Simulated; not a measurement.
# Run report: Tm, atomic calculation

The neutral thulium atom in the configuration [Xe] 4f11.5 5d1.5 6s2. Computed at this level: scalar-relativistic Kohn-Sham, r2SCAN, spin-unpolarised, spherical densities, finite nucleus (the in-house radial solver).

Input file:
```
Z 69
configuration [Xe] 4f11.5 5d1.5 6s2
relativity scalar-relativistic
functional r2scan,r2scan
spin unpolarised
nucleus finite rms 5.2256 fm
c 137.035999084
```

Energies in input and log are in hartree, lengths in bohr (the nuclear radius in fm).

Log:
```
1s      1   2.0000       -2181.80645643
2s      1   2.0000        -369.33072624
2p      1   6.0000        -326.03229166
3s      1   2.0000         -83.70051353
3p      1   6.0000         -70.52425295
3d      1  10.0000         -54.23880086
4s      1   2.0000         -17.01920485
4p      1   6.0000         -12.66141872
4d      1  10.0000          -6.84586071
4f      1  11.5000          -0.48239310
5s      1   2.0000          -2.25445634
5p      1   6.0000          -1.21505696
5d      1   1.5000          -0.08806310
6s      1   2.0000          -0.17672133
Etot -13567.035851417715
Ekin 14744.478786842414
Encl -33318.88807848256
Eh 5292.3339328149395
Exc -284.9604925925082
err 1.9156156382329205e-07
it 14
```

Slater integrals of the outer shells (hartree):

| integral | value |
| --- | --- |
| F0(5d,5d) | 0.3487 |
| F2(5d,5d) | 0.1677 |
| F4(5d,5d) | 0.1066 |
| F0(5d,6s) | 0.2758 |
| G2(5d,6s) | 0.0930 |
| F0(5d,4f) | 0.4739 |
| F2(5d,4f) | 0.0983 |
| F4(5d,4f) | 0.0456 |
| G1(5d,4f) | 0.0445 |
| G3(5d,4f) | 0.0351 |
| G5(5d,4f) | 0.0265 |
| F0(5d,5p) | 0.4371 |
| F2(5d,5p) | 0.1878 |
| G1(5d,5p) | 0.2098 |
| G3(5d,5p) | 0.1273 |
| F0(6s,6s) | 0.2443 |
| F0(6s,4f) | 0.3204 |
| G3(6s,4f) | 0.0090 |
| F0(6s,5p) | 0.3073 |
| G1(6s,5p) | 0.0204 |

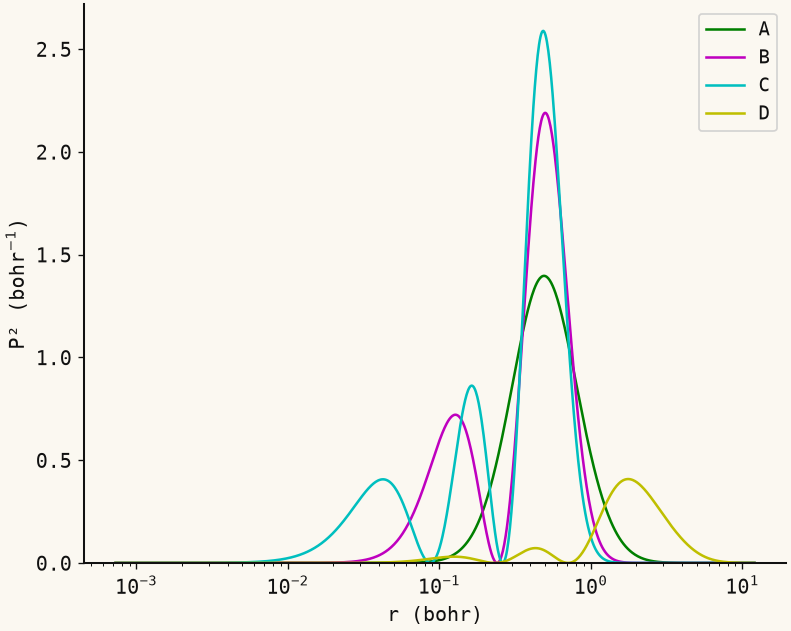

Figure 1. The radial probability densities P² of 4d, 4p, 4f and 5d. A is 4f; B is 4d; C is 4p; D is 5d. 4p: outer maximum at 0.485 bohr, ⟨r⟩ = 0.527 bohr, 2 nodes, eigenvalue −344.5 eV; 4d: outer maximum at 0.501 bohr, ⟨r⟩ = 0.569 bohr, 1 node, eigenvalue −186.3 eV; 4f: outer maximum at 0.492 bohr, ⟨r⟩ = 0.737 bohr, 0 nodes, eigenvalue −13.1 eV; 5d: outer maximum at 1.77 bohr, ⟨r⟩ = 2.65 bohr, 2 nodes, eigenvalue −2.40 eV.

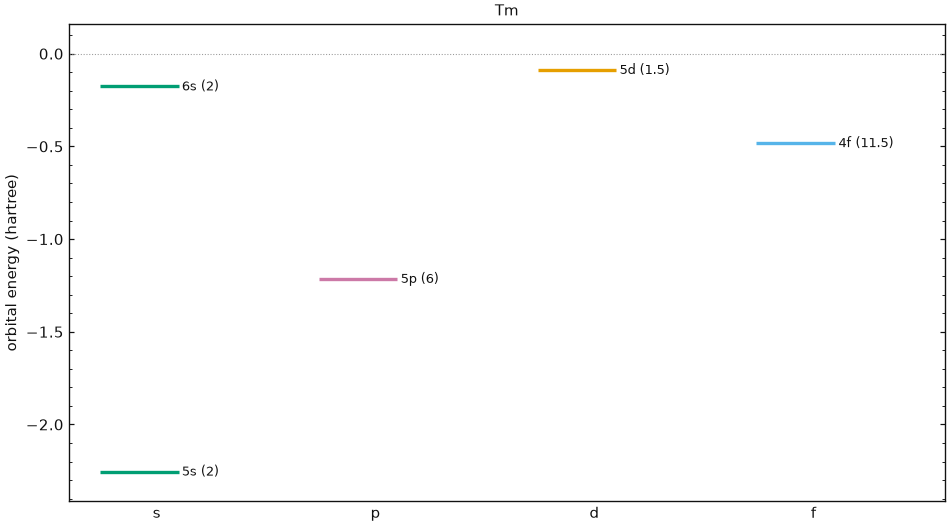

Figure 2. The outer levels are drawn by angular momentum (occupations in brackets). The highest occupied level is 5d at −0.0881 hartree. From the top down the occupied levels run 5d (−0.0881 hartree), 6s (−0.177 hartree), 4f (−0.482 hartree), 5p (−1.22 hartree), 5s (−2.25 hartree). The open 4f shell lies under a filled one.

Results in brief:

- outcome: converged
- total energy: −13567.0359 hartree
- kinetic energy: 14744.4788 hartree
- electron–nucleus energy: −33318.8881 hartree
- Hartree energy: 5292.3339 hartree
- exchange–correlation energy: −284.960493 hartree
- radius at density 0.001 e/bohr³: 5.12 bohr
- SCF iterations: 14
- hardware: 1 CPU thread, shared host

The run behind this needed 0.21 s on one thread (processor not recorded).
